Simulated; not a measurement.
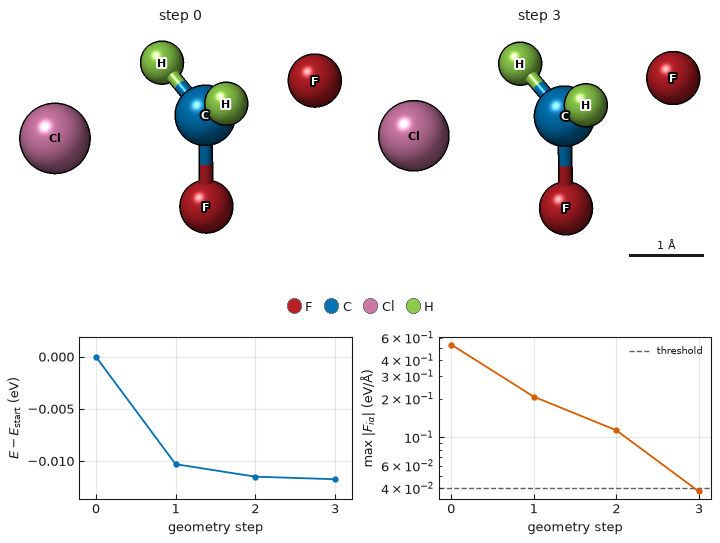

First and last geometry of a constrained relaxation of CH2ClF2 (charge −1), with the history of the run. Style: ball-and-stick. Shown from a free direction.

The reaction that was planned forms C2–Cl4 and breaks F1–C2 (atoms numbered from 1 in input order).

Level of theory: RKS PBE0-D4/def2-SVPD.

Input
```yaml
crystal:
  periodic: [false, false, false]
  atoms:
    - {symbol: F, position_ang: [-0.410700, -1.797000, -0.003200]}
    - {symbol: C, position_ang: [-0.036500, -0.154600, -0.011600]}
    - {symbol: F, position_ang: [-0.483400, 0.102000, -1.219000]}
    - {symbol: Cl, position_ang: [0.578700, 2.042200, 0.323500]}
    - {symbol: H, position_ang: [1.024600, -0.292000, 0.094900]}
    - {symbol: H, position_ang: [-0.672800, 0.099500, 0.815400]}
basis:
  gaussian: {orbitals: def2-SVPD}
total_charge: -1
hamiltonian: {xc: pbe0, dispersion: d4}
relax: {f_tol: 0.04, max_steps: 150, escape_saddle: false, constraints: [{distance: [1, 3]}, {distance: [0, 1]}]}
```

Command:
```bash
dft run in.yaml --threads 4 --pin off --events-out ev --progress --plain --max-ram 9574MiB
```

**Did the run converge, and what did it change?**

It converged. The largest moves after the best rigid fit, 0.036 Å, are those of F1 and Cl4. Largest moves by element: F 0.036 Å, Cl 0.036 Å, H 0.023 Å, C 0.012 Å. Near-neighbour distances that change, for instance: C2–F3 1.313 → 1.326 Å, C2–H6 1.074 → 1.081 Å, C2–H5 1.075 → 1.081 Å. The energy falls by 0.012 eV in 3 geometry steps. The largest force component left free by the constraints goes from 0.53 to 0.038 eV/Å. The run took 5.5 s on 4 threads of Arm Neoverse V1, on a shared host.
